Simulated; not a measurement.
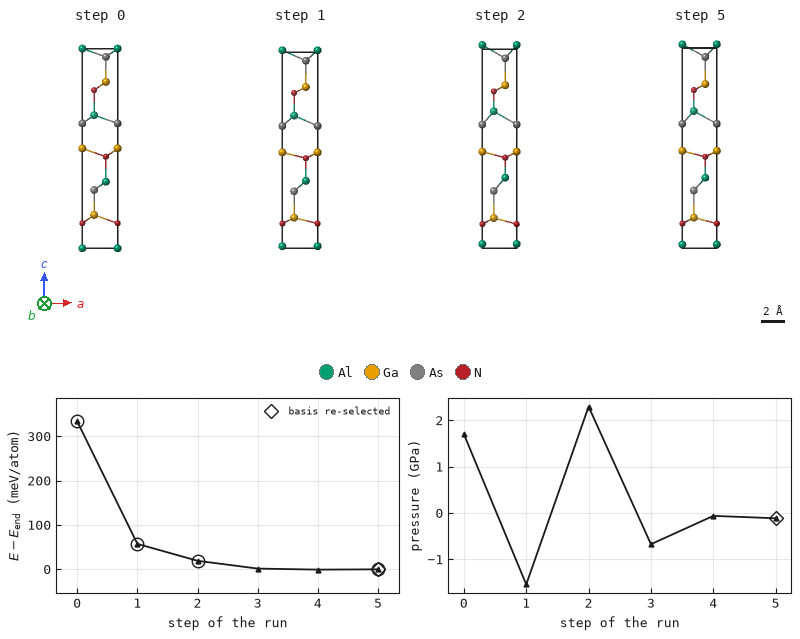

Frames of a relaxation of solid AlGaAsN (a generated structure, set up in R3m) (coarse preliminary run), marked on the history of the run. Style: ball-and-stick. Shown: the conventional cell (3 times the calculation's cell), along the b axis. Lengths and directions refer to the drawn axes.

Method: DFT PBEsol, scalar-relativistic, plane waves, PAW. Set-up: plane-wave cutoff 420 eV; k-point mesh 6 × 6 × 6; occupations gaussian; smearing width 0.1 eV; no spin polarisation; cell and atoms relaxed; force threshold 0.05 eV/Å; at most 80 steps.

Question: What happens along the run?

Answer: After 4 accepted moves (5 points after the start) the energy has fallen by 334 meV per atom. Largest force component: 4.5 eV/Å at the start, 0.021 eV/Å at the end. The pressure goes from 1.70 to −0.11 GPa. The SCF was repeated once at an unchanged geometry on a basis and grid sized afresh for the cell, which shifted the energy by 0.6 meV per atom at most. The atom that moves furthest relative to the cell is the Al atom (0.34 Å along +c). Largest moves by element: Al 0.34 Å, Ga 0.25 Å, As 0.06 Å, N 0.03 Å. Cell: a = b 3.656 → 3.569 Å (−2.4 %), c 17.896 → 17.945 Å (+0.3 %). Volume −4.4 %. Some distances before and after: Al–N 2.239 → 1.878 Å, As–Ga 2.240 → 2.431 Å, Al–As 2.235 → 2.352 Å, Ga–N 2.240 → 2.129 Å. Bond angles that change, for instance: As–Al–As 109.7° → 98.7°, Al–As–Al 109.7° → 98.7°, Al–As–Ga 109.2° → 118.8°. The space group stays R3m (No. 160). From step 0 to 1: Al and Ga atoms move most (0.19 Å), volume −2.0 %, energy −276 meV per atom. From step 1 to 2: the Al atom moves most (0.20 Å), volume −3.8 %, energy −38.1 meV per atom. From step 2 to 5: the Al atom moves most (0.06 Å), volume +1.3 %, energy −19.3 meV per atom.

The PBEsol cell relaxation behind this (4 atoms in its input) took 12 s on 2 threads of Intel Xeon Platinum 8488C (Sapphire Rapids), with a peak memory of 0.49 GiB. The command was `dft run input.yaml --threads 2 --pin off --max-ram 6144MiB --backend cpu --events-out ev --progress --plain --runs-dir out`. The host was shared, so the time is rough. The program was a development build.
